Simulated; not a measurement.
Single-point calculation, with input and output: InAs

The run: single-point calculation of InAs (F-43m, 4 atoms in the cell). Method and program: DFT, LDA, all-electron LAPW, scalar-relativistic, no spin polarisation.

It belongs to a series of runs on one base structure; here: bulk in the slab's orientation, LAPW. Figures and captions count atoms from 1; the log counts them from 0 in places.

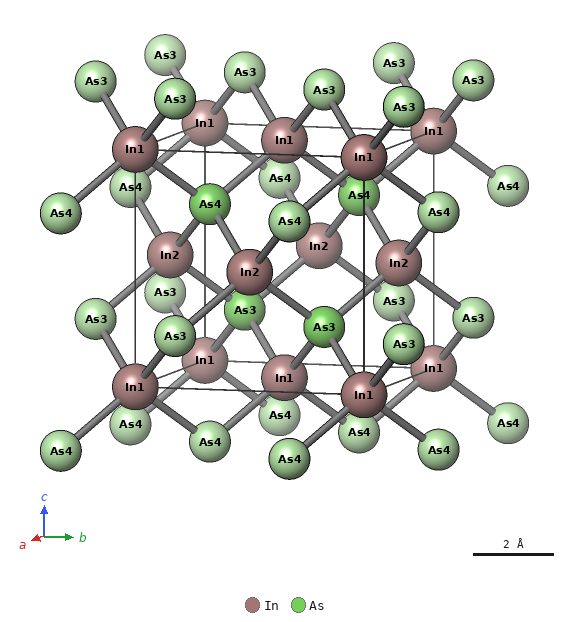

**Figure 1.** The structure as given in the input (ball-and-stick view of the cell 2 times as large as that of the calculation, set on its symmetry axes, seen slightly off an axis; neighbours outside the cell are drawn fainter; atoms are numbered from 1 in the order of the input). An atom can appear more than once, as a periodic image. Near neighbours in the periodic cell (some may lie outside the picture): In has 4 As at 2.61 Å; As has 4 In at 2.61 Å.

Input:
```yaml
crystal:
  lattice:
    - [-3.0135285408, 3.0135285408, 0.0]
    - [0.0, 0.0, 6.0270570815]
    - [3.0135285408, 3.0135285408, 0.0]
  atoms:
    - { symbol: In, position: [0.0, 0.0, 0.0] }
    - { symbol: In, position: [0.5, 0.5, 0.5] }
    - { symbol: As, position: [0.0, 0.25, 0.5] }
    - { symbol: As, position: [0.5, 0.75, 0.0] }
kpoints:
  mp_grid: { grid: [6, 5, 6] }
scf:
  occupations: { method: fermi_dirac, width: 0.02 }
hamiltonian:
  xc: lda
  pseudopotentials: { kind: all_electron, lapw: { basis_error: 0.001 } }
output:
  forces: true
  stress: true
  eigenvalues: true
```

Machine: 2 threads of Intel Xeon (Granite Rapids), 64 GiB of memory available, shared host.

Command:
```bash
dft run input.yaml --threads 2 --pin off --max-ram 4096MiB --backend cpu --events-out ev --progress --plain --runs-dir out
```

Output:
```
LAPW: plane waves up to 8.639 Å⁻¹, error target 1.0e-3 eV per atom; small_component_spin mean_spin; As in spheres of 1.264 Å, 23 of its electrons in bands, Dirac shells []; In in spheres of 1.345 Å, 21 of its electrons in bands, Dirac shells [] (how accurate: hamiltonian.pseudopotentials.lapw.basis_error, Limitations)
Engine: dft, x86_64-unknown-linux-gnu
Pseudopotentials: kind: all_electron
Pseudopotential: In, LAPW, valence charge 21, lapw/all_electron/scalar/gaussian/In, Koelling and Harmon's equation, gaussian nucleus
Pseudopotential: As, LAPW, valence charge 23, lapw/all_electron/scalar/gaussian/As, Koelling and Harmon's equation, gaussian nucleus
Functional definition: SPW92
  exchange = slater_x
  correlation = pw_c
Crystal: 4 atoms, lattice volume = 109.468 Å³
Basis set: ecut = 284.36851039863944 eV, 1197 PW (Γ), exchange–correlation at level 2
Bands: 53, of which v1, the nominal top of the filled ones, is band 44 counted from 1 (43 counted from 0)
Symmetry: 16 space group operations
Space group: F-43m (ITA 216), of the structure as read, at distance tolerance 4.8e-5 Å
k-points: 30 of 180 (time reversal used)
Non-local potential: In, projectors of the file, none
Non-local potential: As, projectors of the file, none
Initial density: superposition of atomic densities (chi_scale 0.1, normalization cell, long waves kept (reshape's long-wave potential 0.00 eV rms))
Initial wavefunctions: plane waves of lowest kinetic energy (no species holds an atomic orbital)
Functional: x = slater, c = lda
iter 1 solved again at ethr=1.83e-3 eV; its pass at ethr=1.00e-1 eV (dr2=1.61e0 eV) is discarded
SCF iter   1: F=—  HF=-442695.487962 eV  |F-HF|=—  |Δ(HF+E_count)|=         —  Δρ=2.85e-2  dr2=1.62e0  ethr=1.83e-3  ⟨swp⟩=2.0  Hψ=10079  notcnv=0
preconditioner: auto → Resta (q_TF=auto, 2.631 Å⁻¹)  ε∞=3.1  [insulator: Δε(μ)=1.459 eV  Ē_g=14.718 eV  σ=0.020 eV  W_gap=0.68  n_scr=36 (ndim 8)  ℏωp=21.3 eV  f_vac=0.135  D(μ)=0.41/eV (n_scr^D=0)  ε∞_Penn≈3.1]
SCF iter   2: F=—  HF=-442694.977108 eV  |F-HF|=—  |Δ(HF+E_count)|=   5.11e-1  Δρ=1.37e-2  dr2=3.36e-1  ethr=1.83e-3  ⟨swp⟩=2.1  Hψ=4766  notcnv=0  defer=1
SCF iter   3: F=—  HF=-442694.893086 eV  |F-HF|=—  |Δ(HF+E_count)|=   8.40e-2  Δρ=5.48e-3  dr2=5.76e-2  ethr=3.81e-4  ⟨swp⟩=2.0  Hψ=4741  notcnv=0
iter 4 solved again at ethr=4.94e-6 eV; its pass at ethr=6.54e-5 eV (dr2=4.35e-3 eV) is discarded
SCF iter   4: F=—  HF=-442694.878875 eV  |F-HF|=—  |Δ(HF+E_count)|=         —  Δρ=1.47e-3  dr2=4.34e-3  ethr=4.94e-6  ⟨swp⟩=2.1  Hψ=7986  notcnv=0
the basis was enlarged: its passes take 173.0 KiB over the memory plan, 2 of 2 planned eigensolver slots
SCF iter   5: F=—  HF=-442694.876946 eV  |F-HF|=—  |Δ(HF+E_count)|=   1.93e-3  Δρ=3.99e-4  dr2=2.59e-4  ethr=4.93e-6  ⟨swp⟩=2.0  Hψ=4520  notcnv=0
SCF iter   6: F=—  HF=-442694.876979 eV  |F-HF|=—  |Δ(HF+E_count)|=   3.33e-5  Δρ=2.00e-4  dr2=5.24e-5  ethr=2.95e-7  ⟨swp⟩=2.0  Hψ=4471  notcnv=0
SCF iter   7: F=—  HF=-442694.876977 eV  |F-HF|=—  |Δ(HF+E_count)|=   2.50e-6  Δρ=4.99e-5  dr2=3.39e-6  ethr=5.95e-8  ⟨swp⟩=2.7  Hψ=4503  notcnv=0
SCF iter   8: F=—  HF=-442694.876979 eV  |F-HF|=—  |Δ(HF+E_count)|=   2.69e-6  Δρ=8.47e-6  dr2=1.15e-7  ethr=3.85e-9  ⟨swp⟩=3.0  Hψ=4637  notcnv=0
SCF iter   9: F=-442694.876980 eV  HF=-442694.876980 eV  |F-HF|=1.75e-10  |Δ(HF+E_count)|=   1.51e-8  Δρ=1.43e-6  dr2=3.28e-9  ethr=1.31e-10  ⟨swp⟩=3.0  Hψ=4605  notcnv=0
SCF 1 converged in 9 iterations: F = -442694.876980 eV  dr2 = 3.28e-9
```

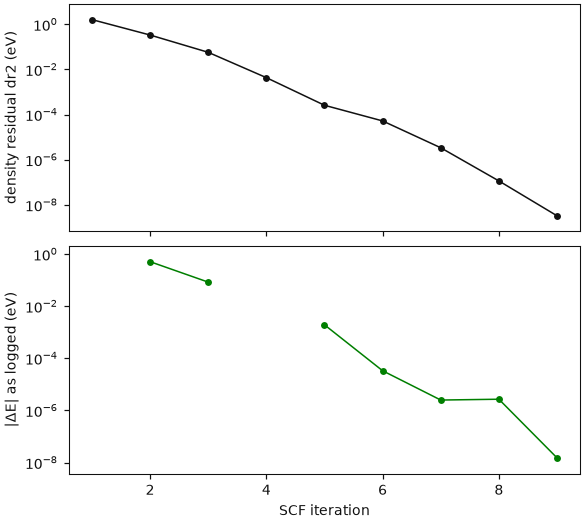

**Figure 2.** Convergence of the self-consistent field: density residual dr2 and size of the energy change against the SCF iteration. The residual falls at every step.

```
SCF converged after 9 iterations
Free energy (F): -442694.876980 eV
Harris-Foulkes:  -442694.876980 eV  (|F-HF|=1.75e-10)
Internal energy: -442694.876541 eV  (E = F + TS)
E sigma→0 (E₀):  -442694.876760 eV
Entropy (-TS):   -0.000439 eV (-0.110 meV/atom)
Fermi energy:    9.518618 eV
--- Per-component energies (eV) ---
  E_band       = -3836.922023
  E_kinetic    = 461168.816974
  E_xc         = -12818.883197
  E_electrostatic = -891044.810318  (all electrons and nuclei)
  E_smearing   = -0.000439  (= −TS)
  E_closure    = 0.000000  (closes the sum)
  E_atoms      = -442676.857244  (free atoms, spherical and without spin; not in F)
  Σ components = -442694.876980   (vs F -442694.876980, Δ=0.00e0)
  Basis errors (estimates in eV, not in F): energy 4.3e-4 per atom: plane waves 4.0e-4 (2.3e-4 summed), levels above the bands 4.5e-153, relativity 4.3e-9, radial functions 3.1e-5, core shells 4.3e-7; eigenvalues (radial functions only) 9.7e-7; not estimated: angular momenta, meshes, grids; target (lapw.basis_error) 1.0e-3; muffin-tin radii As 1.264 Å, In 1.345 Å
--- Forces (eV/Å), atoms counted from 1 ---
  atom   1  In     0.00000000    -0.00000000    -0.00000000
  atom   2  In     0.00000000    -0.00000000    -0.00000000
  atom   3  As    -0.00000000     0.00000000     0.00000000
  atom   4  As    -0.00000000     0.00000000     0.00000000
  max |Σ_I F_I| component: 2.17e-18 eV/Å
--- Stress (GPa, compression-positive) ---
        0.069982       0.000000       0.000000
        0.000000       0.069982      -0.000000
        0.000000      -0.000000      -0.086250
  P = ⅓ Tr σ = 0.0179 GPa (0.179 kbar)
--- Band table (eV; the first three rows and the last of 30) ---
  k-point 0: bands = ["-174.1558", "-174.1558", "-118.0730", "-118.0730", "-118.0705", "-118.0705", "-118.0705", "-118.0705", "-105.3510", "-105.3510", "-63.9508", "-63.9506", "-63.9498", "-63.9498", "-63.9498", "-63.9498", "-25.6353", "-25.6353", "-25.6348", "-25.6348", "-25.6340", "-25.6335", "-25.6276", "-25.6275", "-25.6250", "-25.6245", "-5.0490", "-4.8509", "-4.8509", "-4.8504", "-4.7645", "-4.7645", "-4.7598", "-4.7180", "-4.7170", "-4.6936", "-2.4998", "-0.4387", "3.5362", "7.1302", "7.1302", "9.1122", "9.5030", "9.5052", "9.5052", "10.9148", "11.4595", "13.3422", "13.3422", "13.3424", "16.8137", "18.5577", "18.7078"]
  k-point 1: bands = ["-174.1558", "-174.1558", "-118.0730", "-118.0730", "-118.0705", "-118.0705", "-118.0705", "-118.0705", "-105.3510", "-105.3510", "-63.9508", "-63.9506", "-63.9498", "-63.9498", "-63.9498", "-63.9498", "-25.6354", "-25.6353", "-25.6349", "-25.6349", "-25.6339", "-25.6335", "-25.6275", "-25.6274", "-25.6250", "-25.6245", "-5.0383", "-4.8786", "-4.8448", "-4.8404", "-4.7788", "-4.7700", "-4.7490", "-4.7189", "-4.7167", "-4.6989", "-2.3036", "-0.4259", "3.5999", "6.4848", "7.3041", "7.4266", "8.9443", "9.4000", "10.7372", "11.2922", "12.5821", "13.2601", "13.5259", "14.0276", "17.3045", "17.6518", "17.8385"]
  k-point 2: bands = ["-174.1558", "-174.1558", "-118.0730", "-118.0730", "-118.0705", "-118.0705", "-118.0705", "-118.0705", "-105.3510", "-105.3510", "-63.9507", "-63.9507", "-63.9499", "-63.9498", "-63.9498", "-63.9498", "-25.6354", "-25.6352", "-25.6351", "-25.6350", "-25.6336", "-25.6334", "-25.6274", "-25.6273", "-25.6249", "-25.6247", "-5.0151", "-4.9357", "-4.8285", "-4.8225", "-4.7987", "-4.7854", "-4.7305", "-4.7217", "-4.7137", "-4.7103", "-1.7714", "-0.5627", "3.7936", "5.6893", "6.0638", "7.7286", "7.7836", "9.0390", "11.5905", "11.7227", "13.6819", "14.0603", "14.4999", "14.6070", "16.1505", "16.2654", "16.8091"]
  k-point 29: bands = ["-174.1558", "-174.1558", "-118.0730", "-118.0730", "-118.0706", "-118.0706", "-118.0705", "-118.0705", "-105.3510", "-105.3510", "-63.9507", "-63.9507", "-63.9499", "-63.9499", "-63.9498", "-63.9498", "-25.6355", "-25.6355", "-25.6352", "-25.6352", "-25.6330", "-25.6330", "-25.6271", "-25.6271", "-25.6249", "-25.6249", "-5.0277", "-5.0277", "-4.7946", "-4.7946", "-4.7717", "-4.7717", "-4.7368", "-4.7368", "-4.7075", "-4.7075", "-0.3896", "-0.3896", "3.6637", "3.6637", "6.5400", "6.5400", "6.6019", "6.6019", "13.0446", "13.0446", "13.2989", "13.2989", "15.1585", "15.1585", "15.8983", "15.8983", "19.2219"]
```

Summary:

- outcome: converged
- space group (tolerance 0.01 Å): F-43m (216)
- electrons in bands (core shells apart): 88
- free energy: −442694.8770 eV
- Fermi energy: 9.519 eV
- pressure: 0.02 GPa
- largest force (length of the vector): under 0.001 eV/Å
- wall time: 29 s (CPU time 54 s)
- peak memory: 0.56 GiB
